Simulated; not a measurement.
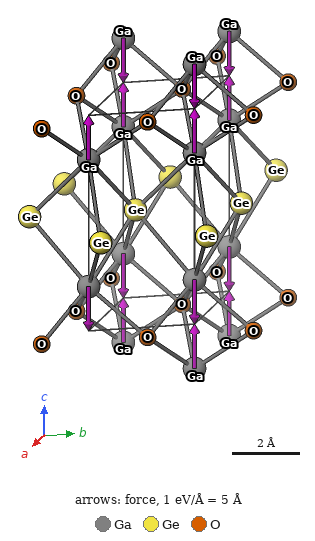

Starting geometry of crystalline Ga2GeO (a generated structure, set up in P-6m2) with the computed forces as purple arrows. The picture is a ball-and-stick view of the cell of the calculation, seen slightly off an axis.

These are results of an electronic-structure code, DFT PBE, scalar-relativistic, plane waves, PAW, not measurements. (plane-wave cutoff 420 eV; k-point mesh 18 × 18 × 8; occupations gaussian; smearing width 0.1 eV; no spin polarisation; cell and atoms relaxed; force threshold 0.01 eV/Å; at most 80 steps)

What follows when this structure is relaxed?

It isn't relaxed: the largest force vector, on Ga atoms, is 0.29 eV/Å. The atoms end up moving mostly along the starting forces (cosine between the two patterns 1.00). Over 9 accepted moves (12 points after the start) the energy falls by 76.6 meV per atom. The largest force component goes from 0.29 to 0.004 eV/Å. The pressure goes from 0.58 to 0.02 GPa. The line search rejected the trial step at point 6 of the run, counted from 0. At 2 points the geometry stayed and the basis and grid were re-selected for the new cell (energy shift of 8.1 meV per atom at most each time). The largest moves relative to the cell, 0.16 Å, are those of Ga atoms. O and Ge stay in place. Cell: a = b 3.244 → 2.995 Å (−7.7 %), c 6.837 → 7.993 Å (+16.9 %). Volume −0.3 %. Near-neighbour distances that change, for instance: Ga–Ge 2.749 → 3.054 Å, Ga–O 2.341 → 2.275 Å. Bond angles that change, for instance: Ga–O–Ga 73.8° → 81.1°, O–Ga–O 87.7° → 82.3°, Ga–O–Ga 87.7° → 82.3°. The space group stays P-6m2 (No. 187).

Timing: the PBE cell relaxation behind this (4 atoms in its input) took 8.9 min of wall time on one thread of Arm Neoverse V1, with a peak memory of 0.54 GiB. The command was `dft run input.yaml --threads 1 --pin off --max-ram 2560MiB --backend cpu --events-out ev --progress --plain --runs-dir out`. The host was shared, so the time is rough. The program was a development build.
